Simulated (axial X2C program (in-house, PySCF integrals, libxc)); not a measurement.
# Relativistic diatomic calculation for CaH⁻

System: CaH⁻, single determinant with M_S = 0 and |Λ| = 0.
Method: PW91, spin-free X2C-1e, Ca dyall-acv3z, H dyall-av3z (cores contracted) (axial X2C program (in-house, PySCF integrals, libxc)).

**Results in brief**

- outcome: converged; a filled level lies above zero
- bond length rₑ: 2.070 Å
- ωₑ: 1080 cm⁻¹
- energy at the minimum: −681.07675 hartree
- depth below the fragments: 2.06 eV
- hardware: 1 thread of Intel Xeon (Sapphire Rapids), 10 GiB of memory available, shared host
- wall time: 2 s

**Remarks**

The highest filled level (PW91, up to 0.79 eV) lies above zero. That is common for anions, where the functional's self-interaction leaves the outer electrons unbound; only the finite basis holds them, so such levels depend on it. Caveats: 5 of the 10 points asked for were kept.

**The input**
```
{"zs": [20, 1], "q": -1, "bas": ["dyall-acv3z", "dyall-av3z"], "levels": ["PBE0", "HF", "PW91"], "cc": true, "r0": 2.03, "thr": -2.0, "nmax": 90, "npts": 10, "nst": 2, "ntry": 6}
```

The line is the task of a batch: nuclear charges, charge, bases, the levels to run, a first guess of the distance and further settings. This report covers PW91 without spin-orbit coupling. The log is that of the reference distance 2.087 Å.

The run was one of a batch that the task file lists, launched with:
```bash
python <driver script> task.json out
```

**Log**
```
spin-free X2C-1e  PW91
basis functions 147  fitting functions 512  grid points 5071
iter        total energy     max residual
   1       -681.074628350     4.26e-02
   2       -681.076350774     3.33e-03
   3       -681.075950850     4.98e-03
   4       -681.076712727     6.24e-04
   5       -681.076729563     1.53e-04
   6       -681.076730823     2.24e-05
   7       -681.076730856     1.16e-05
   8       -681.076730859     4.08e-06
   9       -681.076730859     5.68e-07
converged
one-electron -945.63655642  Coulomb 296.29264891  exact exchange 0.00000000  xc functional -36.80399931  nuclear repulsion 5.07117596
```

**The points of the curve**

```csv
R (Å),E (hartree),"dipole (D; origin at the first atom, positive when the second is positive)",highest filled (eV),lowest empty (eV)
1.962,−681.075726,2.43,0.79,1.39
2.024,−681.076585,2.12,0.78,1.40
2.087,−681.076731,1.78,0.77,1.40
2.160,−681.076184,1.38,0.75,1.41
2.233,−681.075034,0.95,0.73,1.42
```

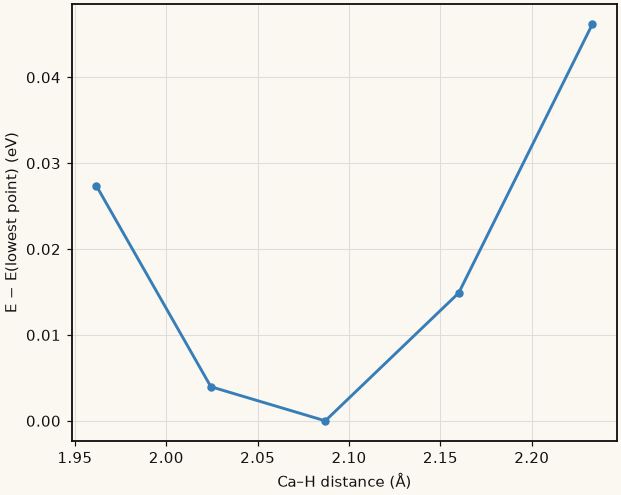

Figure 1. Energy at 5 bond lengths, for one set of occupations held fixed; the line joins the points. A polynomial of degree 3 through 5 points gives rₑ = 2.070 Å, ωₑ = 1080 cm⁻¹ and Bₑ = 4.003 cm⁻¹. The minimum lies 2.06 eV below Ca + H⁻, each computed as one determinant at the same level.

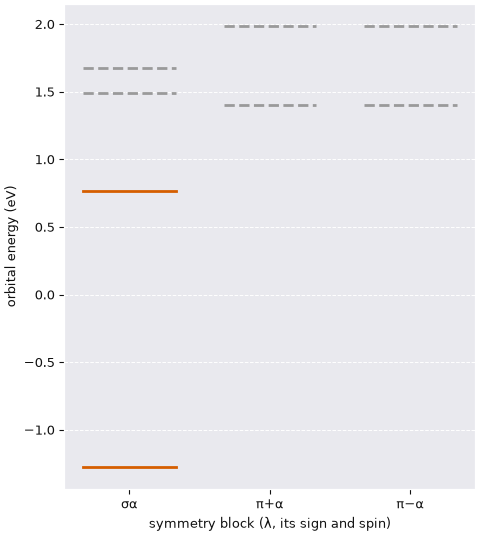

Figure 2. Orbital energies near the frontier at 2.09 Å, filled (solid) and empty (dashed); a label such as π−α means λ = −1 and α spin, and the β levels equal the α ones. The highest filled orbital (σα; 51 % Ca s, 28 % Ca p) lies at 0.77 eV, the lowest empty one (π−α; 100 % Ca p) at 1.40 eV. A filled level above zero is held only by the finite basis .
